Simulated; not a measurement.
# Layer-resolved density of states of YAlO₃ (001), YO below and AlO₂ above, 4 units

The density of states of YAlO₃ (001), YO below and AlO₂ above, 4 units, projected onto the atoms of each layer (PBE, 10 × 10 k-points in the plane). Symbols along the top name the layers, the dashed line is the valence edge. The brightest or darkest 1 % of values share one colour.

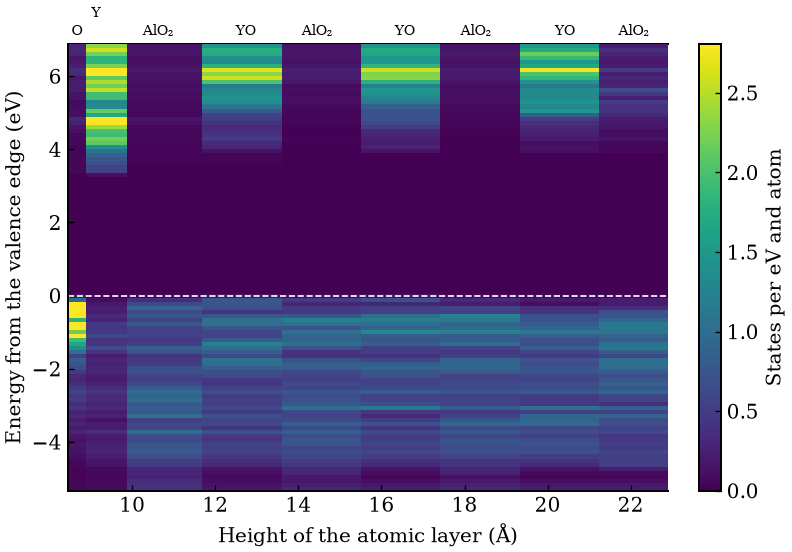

On this mesh of k-points the gap is 3.30 eV, and no layer has states in it. In the top 1 eV of the valence band the O layer at 8.7 Å has the most states per atom (2.70 per eV), in the lowest 1 eV of the conduction band the Y layer at 9.1 Å (1.03). Only some of the empty bands were computed, so the map stops below the last of them and may lack states near its top.

The run (relaxation of atoms and DOS, PBE, YAlO3, 20 atoms, k-mesh 10×10×1, cutoff 420 eV) took 5.6 min on 8 threads of Arm Neoverse N1, shared host.
